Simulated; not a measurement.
```sh
dft run in.yaml --threads 2 --pin off --events-out ev --progress --plain --max-ram 4352MiB
```

```yaml
crystal:
  periodic: [false, false, false]
  atoms:
    - {symbol: O, position_ang: [-1.563461, -0.647949, -0.764888]}
    - {symbol: C, position_ang: [-0.161578, -0.449531, -0.667445]}
    - {symbol: Al, position_ang: [0.832557, 0.471444, 0.597988]}
    - {symbol: H, position_ang: [-1.947375, -0.196839, -0.010798]}
    - {symbol: H, position_ang: [0.296425, -0.959246, -1.518682]}
    - {symbol: H, position_ang: [0.098585, 1.213015, 1.850101]}
    - {symbol: H, position_ang: [2.444847, 0.569106, 0.513724]}
basis:
  gaussian: {orbitals: "def2-TZVPPD.json"}
total_charge: -1
hamiltonian: {xc: pbe0, dispersion: d4}
output: {orbitals: {seedname: orbitals}}
```

Describe the molecule in this file.

The species is CH₄AlO⁻. Its SMILES string is `O[CH-][AlH2]`. The point group is Cs. All atoms lie on one plane. Coordination: 1 O bent; 1 C trigonal planar; 1 Al trigonal planar.

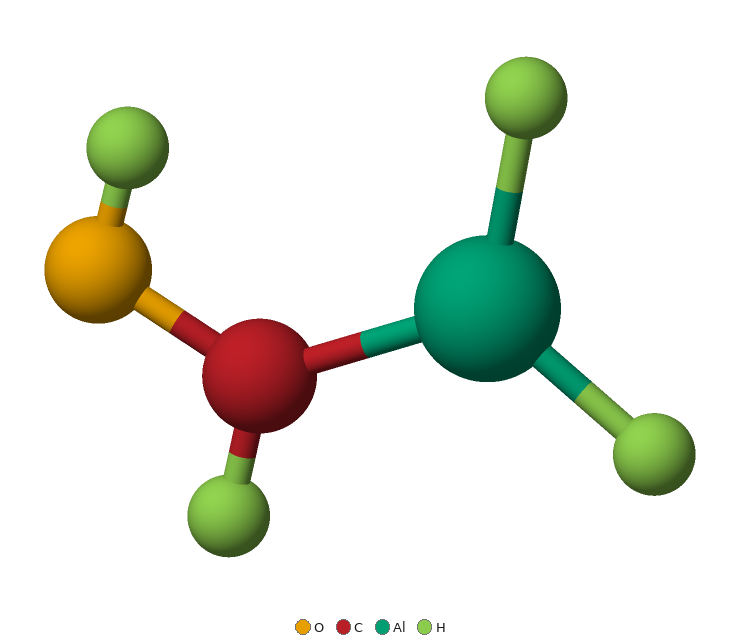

Run time: the PBE0-D4/def2-TZVPPD run behind this (7 atoms in its input) took 2.6 s of wall time on 2 threads of Arm Neoverse V2. The host was shared with other jobs. The program was a development build.
